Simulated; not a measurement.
# BeH2: what a guessed cell relaxes into

The task: take a trial cell of BeH2 to zero force and stress.

Method: DFT PBE, scalar-relativistic, plane waves, PAW.

## 1. The system as given

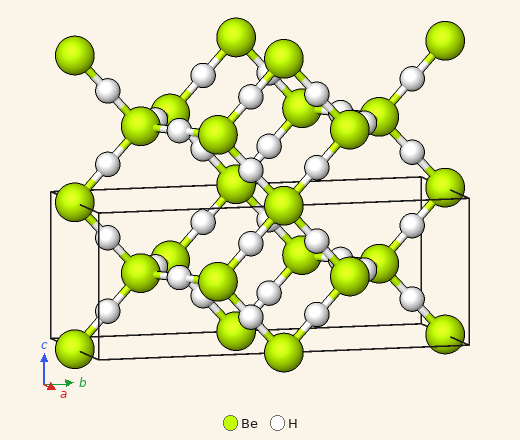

The starting structure, seen slightly off an axis (beryllium green, hydrogen white). 1×1×2 cells are drawn. Atoms on the faces are drawn again on the opposite ones. The cell drawn here is the conventional one.

Structure file:

```
Be H
1.0
     1.97926   -4.57311    0.00000
     1.97926    4.57311    0.00000
     0.00000    0.00000    3.50693
Be H
3 6
Direct
  0.67805 0.32195 0.50000
  0.32195 0.67805 0.50000
  0.50000 0.50000 0.00000
  0.00000 0.50000 0.50000
  0.50000 0.00000 0.50000
  0.58902 0.41098 0.25000
  0.58902 0.41098 0.75000
  0.41098 0.58902 0.25000
  0.41098 0.58902 0.75000
```

Recipe of the guess: 4-connected net, bridging atoms on its edges (Cmmm, No. 65). The dimensions are guesses.

## 2. The guess as it stands, on a coarse mesh

File input.yaml:

```yaml
crystal:
  lattice:
    - [1.9792582, -4.57310555, 0.0]
    - [1.9792582, 4.57310555, 0.0]
    - [0.0, 0.0, 3.50693329]
  atoms:
    - { symbol: Be, position: [0.67804846, 0.32195154, 0.5] }
    - { symbol: Be, position: [0.32195154, 0.67804846, 0.5] }
    - { symbol: Be, position: [0.5, 0.5, 0.0] }
    - { symbol: H, position: [0.0, 0.5, 0.5] }
    - { symbol: H, position: [0.5, 0.0, 0.5] }
    - { symbol: H, position: [0.58902423, 0.41097577, 0.25] }
    - { symbol: H, position: [0.58902423, 0.41097577, 0.75] }
    - { symbol: H, position: [0.41097577, 0.58902423, 0.25] }
    - { symbol: H, position: [0.41097577, 0.58902423, 0.75] }
basis:
  ecutwfc: 420
kpoints:
  mp_grid: { grid: [6, 6, 6] }
hamiltonian:
  xc: pbe
scf:
  occupations: { method: gaussian, width: 0.1 }
  lower_state_search: "off"
output:
  forces: true
  stress: true
  eigenvalues: true
```

The run is started by

```
$ dft run input.yaml --threads 1 --pin off --max-ram 2560MiB --backend cpu --events-out ev --progress --plain --runs-dir out
```

Log (excerpt; [...] marks lines left out):

```text
[...]
SCF converged after 6 iterations
Free energy (F): -367.220953 eV
[...]
E sigma→0 (E₀):  -367.220883 eV
Entropy (-TS):   -0.000141 eV (-0.016 meV/atom)
Fermi energy:    2.287218 eV
[...]
--- Forces (eV/Å), atoms counted from 1 ---
  atom   1  Be     0.00000000    -0.12785765     0.00000000
  atom   2  Be     0.00000000     0.12785765     0.00000000
  atom   3  Be     0.00000000     0.00000000     0.00000000
  atom   4  H      0.00000000     0.00000000     0.00000000
  atom   5  H     -0.00000000     0.00000000     0.00000000
  atom   6  H      0.00000000    -1.47726028     0.55668020
  atom   7  H      0.00000000    -1.47726028    -0.55668020
  atom   8  H     -0.00000000     1.47726028     0.55668020
[...]
--- Stress (GPa, compression-positive) ---
       26.720037       0.000000       0.000000
        0.000000      53.992784       0.000000
        0.000000       0.000000      55.171988
  P = ⅓ Tr σ = 45.2949 GPa (452.949 kbar)
--- Band table (eV; the first three rows and the last of 52) ---
  k-point 0: bands = ["-8.7881", "-4.7452", "-4.5428", "-2.8629", "-2.7174", "2.1651", "4.2303", "6.5567", "7.1036", "7.9947", "8.2810", "11.3531", "11.6835", "12.1264"]
[...]
```

Run time: 3 s. Hardware: 1 thread of Arm Neoverse V1, shared host; peak memory 0.32 GiB.

The probe gives pressure 45.3 GPa, largest force 1.58 eV/Å, gap on this mesh 0.29 eV. A cheap, loose relaxation comes first.

## 3. Rough relaxation on the coarse mesh

Edit input.yaml of step 2 so:

```diff
@@ -28 +28,6 @@
   eigenvalues: true
+relax:
+  adjacent_minimum: "off"
+  f_tol: 0.04
+  max_steps: 70
+  cell: { stress_tol: 0.4 }
```

The run is started by

```
$ dft run input.yaml --threads 1 --pin off --max-ram 2560MiB --backend cpu --events-out ev --progress --plain --runs-dir out
```

Log:

```text
Warning: RAYON_NUM_THREADS=1 ignored (pool sized by the plan → 1); use --threads N
Engine: dft, aarch64-unknown-linux-gnu
Pseudopotentials: kind: paw
Pseudopotential: Be, paw, valence charge 2, recommended cutoff 420 eV (normal), Be.paw
Pseudopotential: H, paw, valence charge 1, recommended cutoff 420 eV (normal), H.paw
Functional definition: PBE
  parameter kappa = 0.804
  parameter beta = 0.06672455060314922
  exchange = pbe_x(kappa = kappa, mu = beta*pi^2/3)
  correlation = pbe_c(beta = beta)
Crystal: 9 atoms, lattice volume = 63.485 Å³
Basis set: ecut = 420 eV, 1235 PW (Γ), exchange–correlation on 72×72×48 points (8 copies of the dense FFT grid, shifted against one another)
Bands: 15, of which v1, the nominal top of the filled ones, is band 6 counted from 1 (5 counted from 0)
Symmetry: 8 space group operations
Space group: Cmmm (ITA 65), of the structure as read, at distance tolerance 4.0e-5 Å
k-points: 52 of 216
Non-local potential: Be, projectors of the file, l = 0: 2, l = 1: 2, l = 2: 1
Non-local potential: H, projectors of the file, l = 0: 2, l = 1: 1
PAW form: soft (Blöchl's): semilocal exchange-correlation on the pseudo side does not see the compensation charge
PAW one-centre angular grid: Be, 110 points (default); XC on 64 Gauss nodes
PAW one-centre angular grid: H, 110 points (default); XC on 64 Gauss nodes
Initial density: superposition of atomic densities (neutral atoms: chi_scale 0, normalization atom), corrected by the library's trained network
Initial wavefunctions: pseudopotential atomic-orbital guess
Functional: x = pbe(κ = 0.804, μ = 0.2195149727645171), c = pbe(β = 0.06672455060314922)
SCF iter   1: F=—  HF=-367.334139 eV  |F-HF|=—  |Δ(HF+E_count)|=         —  Δρ=2.03e-2  dr2=3.25e-1  ethr=1.77e-3  ⟨swp⟩=5.4  Hψ=5076  notcnv=0  defer=54
preconditioner: auto → none  [insulator: Δε(μ)=0.669 eV  Ē_g=13.572 eV  σ=0.100 eV  W_gap=1.00  n_scr=8 (ndim 8)  ℏωp=16.1 eV  f_vac=0.020  D(μ)=0.00/eV (n_scr^D=0)  ε∞_Penn≈2.4]
SCF iter   2: F=—  HF=-367.221631 eV  |F-HF|=—  |Δ(HF+E_count)|=   1.13e-1  Δρ=5.86e-3  dr2=2.69e-2  ethr=1.77e-3  ⟨swp⟩=2.7  Hψ=1719  notcnv=0  defer=166
SCF iter   3: F=—  HF=-367.220060 eV  |F-HF|=—  |Δ(HF+E_count)|=   1.57e-3  Δρ=1.13e-3  dr2=4.60e-4  ethr=2.24e-4  ⟨swp⟩=2.2  Hψ=1207  notcnv=0  defer=166
SCF iter   4: F=—  HF=-367.220898 eV  |F-HF|=—  |Δ(HF+E_count)|=   8.38e-4  Δρ=1.43e-4  dr2=1.02e-5  ethr=3.83e-6  ⟨swp⟩=2.0  Hψ=1057  notcnv=0  defer=166
SCF iter   5: F=—  HF=-367.220953 eV  |F-HF|=—  |Δ(HF+E_count)|=   5.50e-5  Δρ=3.89e-5  dr2=1.73e-6  ethr=8.51e-8  ⟨swp⟩=2.0  Hψ=1026  notcnv=0  defer=166
SCF iter   6: F=-367.220953 eV  HF=-367.220953 eV  |F-HF|=3.36e-8  |Δ(HF+E_count)|=   4.72e-7  Δρ=5.90e-6  dr2=1.38e-8  ethr=8.33e-10  ⟨swp⟩=8.1  Hψ=4484  notcnv=0
SCF 1 converged in 6 iterations: F = -367.220953 eV  dr2 = 1.38e-8
relax step   1: F+E_penalty+E_count = -367.22095289 eV  Δ(F+E_penalty+E_count) = +0.000e0 eV  max|allowed force component| = 1.477e0 eV/Å  Δτ_max = 0.0000 Å  P = +45.295 GPa  Ω = 63.485 Å³  (6 SCF iters, dr2 threshold 1.00e-7 eV, accepted)
Crystal: 9 atoms, lattice volume = 71.266 Å³
Basis set: ecut = 420 eV, 1369 PW (Γ), exchange–correlation on 72×72×48 points (8 copies of the dense FFT grid, shifted against one another)
Initial density: handed on by an earlier stage of this run
Initial wavefunctions: those handed on with the density
iter 1 solved again at ethr=2.88e-3 eV; its pass at ethr=3.10e-3 eV (dr2=3.45e-1 eV) is discarded
SCF iter   1: F=—  HF=-369.350492 eV  |F-HF|=—  |Δ(HF+E_count)|=         —  Δρ=2.04e-2  dr2=3.46e-1  ethr=2.88e-3  ⟨swp⟩=1.7  Hψ=5209  notcnv=0
preconditioner: auto → none  [insulator: Δε(μ)=0.617 eV  Ē_g=12.540 eV  σ=0.100 eV  W_gap=1.00  n_scr=8 (ndim 8)  ℏωp=15.2 eV  f_vac=0.195  D(μ)=0.00/eV (n_scr^D=0)  ε∞_Penn≈2.5]
SCF iter   2: F=—  HF=-369.259016 eV  |F-HF|=—  |Δ(HF+E_count)|=   9.15e-2  Δρ=6.64e-3  dr2=4.28e-2  ethr=2.88e-3  ⟨swp⟩=2.2  Hψ=1299  notcnv=0
SCF iter   3: F=—  HF=-369.243484 eV  |F-HF|=—  |Δ(HF+E_count)|=   1.55e-2  Δρ=1.18e-3  dr2=9.49e-4  ethr=3.57e-4  ⟨swp⟩=3.0  Hψ=1543  notcnv=0  defer=3
SCF iter   4: F=—  HF=-369.243423 eV  |F-HF|=—  |Δ(HF+E_count)|=   6.10e-5  Δρ=4.12e-4  dr2=6.28e-5  ethr=7.91e-6  ⟨swp⟩=2.6  Hψ=1052  notcnv=0  defer=3
SCF iter   5: F=—  HF=-369.243593 eV  |F-HF|=—  |Δ(HF+E_count)|=   1.70e-4  Δρ=8.37e-5  dr2=2.69e-6  ethr=5.23e-7  ⟨swp⟩=2.3  Hψ=1214  notcnv=0  defer=3
SCF iter   6: F=-369.243596 eV  HF=-369.243596 eV  |F-HF|=3.87e-8  |Δ(HF+E_count)|=   3.06e-6  Δρ=7.01e-6  dr2=2.17e-8  ethr=7.50e-9  ⟨swp⟩=6.7  Hψ=4283  notcnv=0
SCF 2 converged in 6 iterations: F = -369.243596 eV  dr2 = 2.17e-8
relax step   2: F+E_penalty+E_count = -369.24359563 eV  Δ(F+E_penalty+E_count) = -2.023e0 eV  max|allowed force component| = 7.303e-1 eV/Å  Δτ_max = 0.0282 Å  P = +29.485 GPa  Ω = 71.266 Å³  energy of the carried Pulay correction = -1.106e-2 eV  (6 SCF iters, dr2 threshold 9.00e-7 eV, accepted)
Crystal: 9 atoms, lattice volume = 80.083 Å³
Basis set: ecut = 420 eV, 1559 PW (Γ), exchange–correlation on 72×72×48 points (8 copies of the dense FFT grid, shifted against one another)
iter 1 solved again at ethr=2.64e-3 eV; its pass at ethr=3.10e-3 eV (dr2=3.17e-1 eV) is discarded
SCF iter   1: F=—  HF=-370.745635 eV  |F-HF|=—  |Δ(HF+E_count)|=         —  Δρ=1.79e-2  dr2=3.18e-1  ethr=2.64e-3  ⟨swp⟩=1.6  Hψ=5223  notcnv=0
preconditioner: auto → none  [insulator: Δε(μ)=1.122 eV  Ē_g=11.839 eV  σ=0.100 eV  W_gap=1.00  n_scr=8 (ndim 8)  ℏωp=14.4 eV  f_vac=0.210  D(μ)=0.00/eV (n_scr^D=0)  ε∞_Penn≈2.5]
SCF iter   2: F=—  HF=-370.662078 eV  |F-HF|=—  |Δ(HF+E_count)|=   8.36e-2  Δρ=6.01e-3  dr2=4.07e-2  ethr=2.64e-3  ⟨swp⟩=2.5  Hψ=1344  notcnv=0
SCF iter   3: F=—  HF=-370.646250 eV  |F-HF|=—  |Δ(HF+E_count)|=   1.58e-2  Δρ=6.71e-4  dr2=1.80e-4  ethr=3.39e-4  ⟨swp⟩=3.0  Hψ=1531  notcnv=0
SCF iter   4: F=—  HF=-370.646541 eV  |F-HF|=—  |Δ(HF+E_count)|=   2.92e-4  Δρ=1.68e-4  dr2=1.18e-5  ethr=1.50e-6  ⟨swp⟩=2.3  Hψ=1086  notcnv=0
SCF iter   5: F=-370.646556 eV  HF=-370.646556 eV  |F-HF|=3.41e-7  |Δ(HF+E_count)|=   1.47e-5  Δρ=1.77e-5  dr2=5.08e-7  ethr=7.50e-9  ⟨swp⟩=7.3  Hψ=4233  notcnv=0
SCF 3 converged in 5 iterations: F = -370.646556 eV  dr2 = 5.08e-7
relax step   3: F+E_penalty+E_count = -370.64655551 eV  Δ(F+E_penalty+E_count) = -1.403e0 eV  max|allowed force component| = 4.197e-1 eV/Å  Δτ_max = 0.0305 Å  P = +17.610 GPa  Ω = 80.083 Å³  energy of the carried Pulay correction = -2.216e-2 eV  (5 SCF iters, dr2 threshold 9.00e-7 eV, accepted)
[... 11 lines left out ...]
relax step   4: F+E_penalty+E_count = -371.46082612 eV  Δ(F+E_penalty+E_count) = -8.143e-1 eV  max|allowed force component| = 2.072e-1 eV/Å  Δτ_max = 0.0325 Å  P = +9.524 GPa  Ω = 88.887 Å³  energy of the carried Pulay correction = -3.199e-2 eV  (6 SCF iters, dr2 threshold 9.00e-7 eV, accepted)
[... 11 lines left out ...]
relax step   5: F+E_penalty+E_count = -371.84453770 eV  Δ(F+E_penalty+E_count) = -3.837e-1 eV  max|allowed force component| = 7.289e-2 eV/Å  Δτ_max = 0.0266 Å  P = +4.070 GPa  Ω = 97.362 Å³  energy of the carried Pulay correction = -4.045e-2 eV  (6 SCF iters, dr2 threshold 9.00e-7 eV, accepted)
[... 10 lines left out ...]
relax step   6: F+E_penalty+E_count = -371.95463747 eV  Δ(F+E_penalty+E_count) = -1.101e-1 eV  max|allowed force component| = 7.681e-2 eV/Å  Δτ_max = 0.0216 Å  P = +0.468 GPa  Ω = 105.922 Å³  energy of the carried Pulay correction = -4.817e-2 eV  (5 SCF iters, dr2 threshold 9.00e-7 eV, accepted)
[... 10 lines left out ...]
relax step   7: F+E_penalty+E_count = -371.95715201 eV  Δ(F+E_penalty+E_count) = -2.515e-3 eV  max|allowed force component| = 2.174e-2 eV/Å  Δτ_max = 0.0125 Å  P = -0.044 GPa  Ω = 107.522 Å³  energy of the carried Pulay correction = -4.953e-2 eV  (5 SCF iters, dr2 threshold 9.00e-7 eV, accepted)
[... 12 lines left out ...]
relax step   8: F+E_penalty+E_count = -372.11758570 eV  Δ(F+E_penalty+E_count) = -1.604e-1 eV  max|allowed force component| = 1.961e-2 eV/Å  Δτ_max = 0.0000 Å  P = +0.738 GPa  Ω = 107.522 Å³  stress off target by 1.10e0 GPa  SCF on the basis re-selected at this cell (its energy is not comparable with the rows above)  (6 SCF iters)
[... 11 lines left out ...]
relax step   9: F+E_penalty+E_count = -372.12190546 eV  Δ(F+E_penalty+E_count) = -4.320e-3 eV  max|allowed force component| = 1.235e-2 eV/Å  Δτ_max = 0.0020 Å  P = +0.043 GPa  Ω = 109.876 Å³  energy of the carried Pulay correction = -1.892e-3 eV  (5 SCF iters, dr2 threshold 9.00e-7 eV, accepted)
iter 1 solved again at ethr=1.33e-7 eV; its pass at ethr=3.10e-3 eV (dr2=1.60e-5 eV) is discarded
SCF iter   1: F=—  HF=-372.122513 eV  |F-HF|=—  |Δ(HF+E_count)|=         —  Δρ=1.49e-4  dr2=1.18e-6  ethr=1.33e-7  ⟨swp⟩=3.3  Hψ=7121  notcnv=0
preconditioner: auto → none  [insulator: Δε(μ)=2.487 eV  Ē_g=10.305 eV  σ=0.100 eV  W_gap=1.00  n_scr=12 (ndim 8)  ℏωp=12.3 eV  f_vac=0.166  D(μ)=0.00/eV (n_scr^D=0)  ε∞_Penn≈2.4]
SCF iter   2: F=—  HF=-372.123371 eV  |F-HF|=—  |Δ(HF+E_count)|=   8.58e-4  Δρ=7.55e-5  dr2=3.04e-7  ethr=9.85e-9  ⟨swp⟩=2.1  Hψ=1239  notcnv=0
SCF iter   3: F=—  HF=-372.123816 eV  |F-HF|=—  |Δ(HF+E_count)|=   4.44e-4  Δρ=1.62e-5  dr2=1.93e-8  ethr=2.53e-9  ⟨swp⟩=2.0  Hψ=1092  notcnv=0
SCF iter   4: F=-372.123839 eV  HF=-372.123839 eV  |F-HF|=3.23e-7  |Δ(HF+E_count)|=   2.28e-5  Δρ=2.29e-6  dr2=2.60e-9  ethr=4.80e-11  ⟨swp⟩=6.7  Hψ=3855  notcnv=0
SCF 10 converged in 4 iterations: F = -372.123839 eV  dr2 = 2.60e-9
relax step  10: F+E_penalty+E_count = -372.12383896 eV  Δ(F+E_penalty+E_count) = -1.934e-3 eV  max|allowed force component| = 1.244e-2 eV/Å  Δτ_max = 0.0000 Å  P = +0.048 GPa  Ω = 109.876 Å³  stress off target by 6.18e-2 GPa  SCF on the basis re-selected at this cell (its energy is not comparable with the rows above)  (4 SCF iters)
basis re-selected at this cell: Δ(F+E_penalty+E_count) = -1.934e-3 eV, ΔP = +0.006 GPa vs the last step (what re-selecting the basis moved, of the pressure what is left beyond the Pulay correction that the steps carried, after the strain that the cell walked since its last selection, with what the two solves' SCF thresholds leave and, on support functions, any second-order correction that the steps lacked; it is no measure of the basis error at this ecutwfc). This SCF's stress stands 6.18e-2 GPa from its target on what of the cell is left free (relax.cell.stress_tol is 4.00e-1 GPa) and its largest allowed force component is 1.24e-2 eV/Å (relax.f_tol is 4.00e-2 eV/Å): within both
SCF converged after 4 iterations
Free energy (F): -372.123839 eV
Harris-Foulkes:  -372.123839 eV  (|F-HF|=3.23e-7)
Internal energy: -372.123839 eV  (E = F + TS)
E sigma→0 (E₀):  -372.123839 eV
Fermi energy:    -0.616173 eV
--- Per-component energies (eV) ---
  E_band       = -62.728195
  E_kinetic    = 141.380885
  E_local      = -229.369515  (includes V_loc(G=0)·N_el)
  E_nonlocal   = 23.656401
  E_hartree    = 69.372846
  E_xc         = -110.928005
  E_vxc        = -128.640234  (∫ρ·V_xc dr)
  E_paw        = -182.013842  (= ΣΔE_a)
  E_vpaw       = -8.493764  (= ΣTr[D̂ρ^β])
  E_aug_tail   = -0.008082  (compensation charges beyond the density's cutoff)
  E_ewald      = -84.214526
  E_smearing   = -0.000000  (= −TS)
  E_closure    = -0.000000  (closes the sum)
  Σ components = -372.123839   (vs F -372.123839, Δ=0.00e0)
--- Forces (eV/Å), atoms counted from 1 ---
  atom   1  Be     0.00000000     0.00850324     0.00000000
  atom   2  Be     0.00000000    -0.00850324     0.00000000
  atom   3  Be     0.00000000     0.00000000     0.00000000
  atom   4  H      0.00000000    -0.00000000     0.00000000
  atom   5  H      0.00000000     0.00000000     0.00000000
  atom   6  H      0.00000000    -0.01243809     0.01219892
  atom   7  H      0.00000000    -0.01243809    -0.01219892
  atom   8  H     -0.00000000     0.01243809     0.01219892
  atom   9  H     -0.00000000     0.01243809    -0.01219892
  max |Σ_I F_I| component: 1.08e-19 eV/Å
--- Stress (GPa, compression-positive) ---
        0.029944       0.000000       0.000000
        0.000000       0.053349       0.000000
        0.000000       0.000000       0.061812
  P = ⅓ Tr σ = 0.0484 GPa (0.484 kbar)
--- Band table (eV; the first three rows and the last of 52) ---
  k-point 0: bands = ["-8.6335", "-5.8491", "-5.5157", "-4.5315", "-4.0095", "-1.8627", "1.9371", "3.1216", "3.5952", "4.2708", "4.4626", "4.5645", "5.8836", "6.4241", "8.5407"]
  k-point 1: bands = ["-8.4902", "-5.7379", "-5.7036", "-4.6345", "-3.9913", "-2.3008", "2.1045", "3.2996", "3.7008", "3.8691", "4.8992", "5.0456", "5.9333", "6.6706", "8.4504"]
  k-point 2: bands = ["-8.0869", "-6.3901", "-5.3053", "-4.6872", "-3.9546", "-3.1770", "2.5606", "2.5661", "3.9222", "4.8017", "4.9360", "5.7540", "6.1843", "7.3656", "7.7207"]
  k-point 51: bands = ["-7.1645", "-6.7069", "-6.2807", "-5.3663", "-3.9698", "-2.1540", "2.7959", "3.5169", "3.8095", "3.8547", "5.1427", "5.3467", "7.4882", "7.6831", "8.0890"]
--- Relaxed structure (8 steps of the walk, 8 accepted, 2 SCFs on fresh bases) ---
  F+E_penalty+E_count = -372.12383896 eV   max|allowed force component| = 1.244e-2 eV/Å   (the final SCF, on the basis selected at the relaxed cell)
  cell:  # Å, volume = 109.8761 Å³
    - [2.3160656471129686, -5.385672108573687, 0.0]
    - [2.3160656471129686, 5.385672108573687, 0.0]
    - [0.0, 0.0, 4.404358314570817]
  atoms:
    - { symbol: Be, position: [0.6740620077169225, 0.3259379922830775, 0.5] }
    - { symbol: Be, position: [0.3259379922830775, 0.6740620077169225, 0.5] }
    - { symbol: Be, position: [0.5, 0.5, -1.1335852829353885e-19] }
    - { symbol: H, position: [0.0, 0.5, 0.5] }
    - { symbol: H, position: [0.5, 0.0, 0.5] }
    - { symbol: H, position: [0.6005989048930578, 0.3994010951069424, 0.23279617324206864] }
    - { symbol: H, position: [0.6005989048930578, 0.3994010951069424, 0.7672038267579314] }
    - { symbol: H, position: [0.3994010951069424, 0.6005989048930578, 0.23279617324206864] }
    - { symbol: H, position: [0.3994010951069424, 0.6005989048930578, 0.7672038267579314] }
```

Wall time 41 s (1 thread of Arm Neoverse V1, shared host); peak memory 0.39 GiB.

Relaxation path:

```
step  energy from step 1 (eV/cell)  largest force component (eV/Å)  pressure (GPa)  volume (Å³)
   1                        0.0000                          1.4773           45.29        63.49
   2                       -2.0226                          0.7303           29.48        71.27
   3                       -3.4256                          0.4197           17.61        80.08
   4                       -4.2399                          0.2072            9.52        88.89
   5                       -4.6236                          0.0729            4.07        97.36
   6                       -4.7337                          0.0768            0.47       105.92
   7                       -4.7362                          0.0217           -0.04       107.52
   8                       -4.8966                          0.0196            0.74       107.52
   9                       -4.9010                          0.0123            0.04       109.88
  10                       -4.9029                          0.0124            0.05       109.88
```

Step 1 is the start. Steps 8, 10 each repeat the geometry before them on a plane-wave basis chosen anew, so the energy can jump there without any move.

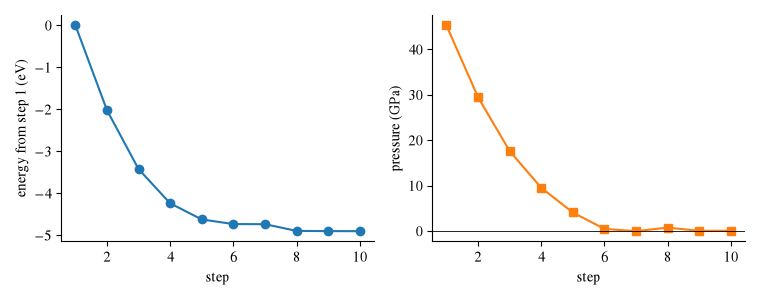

Energy and pressure along the relaxation.

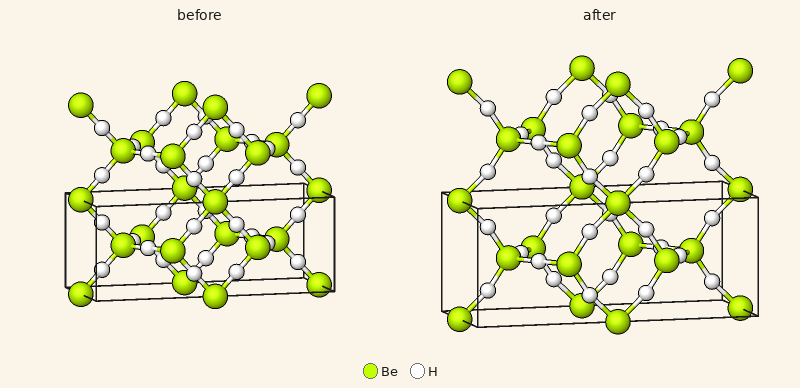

The structure before (left) and after (right) the relaxation, drawn at the same scale.

Lengths and angles in the start's conventional setting:

|  | before | after | change |
| --- | --- | --- | --- |
| a (Å) | 3.959 | 4.632 | +17.0 % |
| b (Å) | 9.146 | 10.771 | +17.8 % |
| c (Å) | 3.507 | 4.404 | +25.6 % |
| volume (Å³/atom) | 7.05 | 12.21 | +73.1 % |
| shortest distance (Å) | 1.188 | 1.418 | +19.3 % |
| space group (0.01 Å) | Cmmm | Cmmm | same |

The run keeps the 8 symmetry operations of the start, so it could not have lowered the symmetry.

(Continued in part 2 of 2.)
